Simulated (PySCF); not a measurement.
# Geometry relaxation of Si$_{2}$H$_{5}$F

System: Si$_{2}$H$_{5}$F.
Method: RKS PBE0-D4/def2-TZVP, density fitting (PySCF 2.14.0).

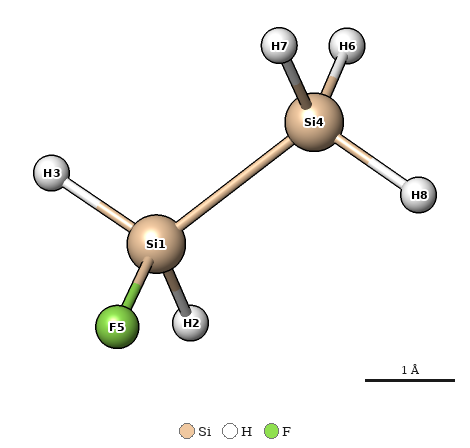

*The input geometry (ball-and-stick view, seen at an oblique angle; atoms are numbered from 1 in the order of the input).*

Input
```python
import json, numpy as np
from pyscf import gto, scf, dft, mp, cc
EV, BOHR = 27.211386245988, 0.529177210903
mol = gto.M(atom="""
Si -0.754376 0.572264 -0.514158
H -1.350362 1.763338 -1.174079
H -1.820315 -0.152493 0.224443
Si 1.010266 1.174633 0.903923
F -0.210470 -0.403010 -1.671414
H 0.469189 2.062193 1.969610
H 1.611227 -0.029961 1.534918
H 2.059359 1.909364 0.148983
""", basis="def2-tzvp", charge=0, spin=0, max_memory=8670, verbose=0)
def mean_field(mol, dm=None):
    mf = dft.RKS(mol, xc="pbe0").density_fit()
    mf.conv_tol = 1e-9; mf.grids.level = 4
    mf.kernel(dm0=dm)
    if not mf.converged: mf = mf.newton().run(mf.mo_coeff, mf.mo_occ)
    assert mf.converged
    return mf
def d4(mol):
    from pyscf.dispersion.dftd4 import DFTD4Dispersion
    real = gto.M(atom=[(mol.atom_pure_symbol(i), mol.atom_coord(i)) for i in range(8)], unit='B', charge=mol.charge, spin=None, basis='def2-svp', verbose=0)
    r = DFTD4Dispersion(real, xc="pbe0", atm=True).get_dispersion(grad=True); return r["energy"], r["gradient"]
def energy_and_gradient(mol, dm=None):
    mf = mean_field(mol, dm); e, g = d4(mol)
    return mf, (mf.e_tot + e) * EV, (mf.nuc_grad_method().kernel()[:8] + g) * EV / BOHR
out = {}
# rational-function steps on a BFGS-updated Hessian; the first Hessian (eV/A^2) comes from GFN2-xTB
H = np.load("h0.npy"); x = mol.atom_coords(unit="A").ravel(); dm = old = None; trust = 0.2; steps = []
for it in range(90):
    mol.set_geom_(x.reshape(-1, 3), unit="A"); mf, e, g = energy_and_gradient(mol, dm); g = g.ravel(); dm = mf.make_rdm1()
    print(f"relax step {it + 1}: E = {e:.6f} eV, largest force component {abs(g).max():.4f} eV/A", flush=True); steps.append([e, x.reshape(-1, 3).tolist(), (-g).reshape(-1, 3).tolist()])
    if abs(g).max() < 0.008: out['converged'] = True; break
    if old is not None:
        s, z = x - old[0], g - old[1]
        if s @ z > 1e-8: H = H + np.outer(z, z) / (s @ z) - np.outer(H @ s, H @ s) / (s @ H @ s)
        trust = max(0.03, trust / 2) if e > old[2] + 1e-4 else min(0.35, trust * 1.3)
    w, V = np.linalg.eigh(H); w = np.maximum(abs(w), 0.08); f = V.T @ g; M = np.diag(np.append(w, 0.0)); M[-1, :-1] = M[:-1, -1] = f
    dx = V @ (-f / (w - np.linalg.eigvalsh(M)[0])); big = np.linalg.norm(dx.reshape(-1, 3), axis=1).max(); dx *= min(1, trust / big)
    old = (x, g, e); x = x + dx
out.update(energy=e, forces=steps[-1][2], positions=steps[-1][1], steps=steps)
out['s2'] = mf.spin_square()[0]; out['nelec'] = mol.nelec
print(f"Total energy {out['energy']:.6f} eV, <S^2> {out['s2']:.4f}")
json.dump(out, open("out.json", "w"), default=float)
```

Machine: 4 threads of Intel Xeon @ 2.50GHz, 180 GiB of memory available, shared host.

Run as:
```bash
OMP_NUM_THREADS=4 python run.py
```

Log
```
relax step 1: E = -18547.332363 eV, largest force component 0.0450 eV/A
relax step 2: E = -18547.332424 eV, largest force component 0.0066 eV/A
Total energy -18547.332424 eV, <S^2> 0.0000
```

Trajectory as extended XYZ (Å, eV, eV/Å), 2 frames, from step=1 to step=2
```
8
Properties=species:S:1:pos:R:3:forces:R:3 step=1 energy=-18547.33236
Si   -0.7544    0.5723   -0.5142    0.0251  -0.0188  -0.0450
H    -1.3504    1.7633   -1.1741   -0.0004   0.0031   0.0066
H    -1.8203   -0.1525    0.2244   -0.0080  -0.0074   0.0074
Si    1.0103    1.1746    0.9039   -0.0038   0.0040  -0.0018
F    -0.2105   -0.4030   -1.6714   -0.0132   0.0226   0.0306
H     0.4692    2.0622    1.9696    0.0016  -0.0015  -0.0005
H     1.6112   -0.0300    1.5349   -0.0014   0.0026  -0.0011
H     2.0594    1.9094    0.1490    0.0006  -0.0029   0.0026
8
Properties=species:S:1:pos:R:3:forces:R:3 step=2 energy=-18547.33242
Si   -0.7521    0.5759   -0.5189   -0.0053   0.0031   0.0066
H    -1.3518    1.7705   -1.1692    0.0002  -0.0021  -0.0013
H    -1.8160   -0.1553    0.2182    0.0026   0.0010  -0.0015
Si    1.0101    1.1764    0.9026    0.0023  -0.0024  -0.0002
F    -0.2077   -0.3924   -1.6796    0.0015   0.0012  -0.0049
H     0.4681    2.0611    1.9699   -0.0014   0.0010  -0.0002
H     1.6100   -0.0295    1.5318    0.0000  -0.0001   0.0007
H     2.0615    1.9119    0.1519    0.0008   0.0005  -0.0001
```

Results in brief

```json
{"quantity": "outcome", "value": "converged"}
{"quantity": "total energy", "value": "−18547.3324 eV"}
{"quantity": "largest force (length of the vector) at the end", "value": "0.009 eV/Å"}
{"quantity": "wall time", "value": "29 s (CPU time 92 s)"}
{"quantity": "peak memory", "value": "1.3 GiB"}
```
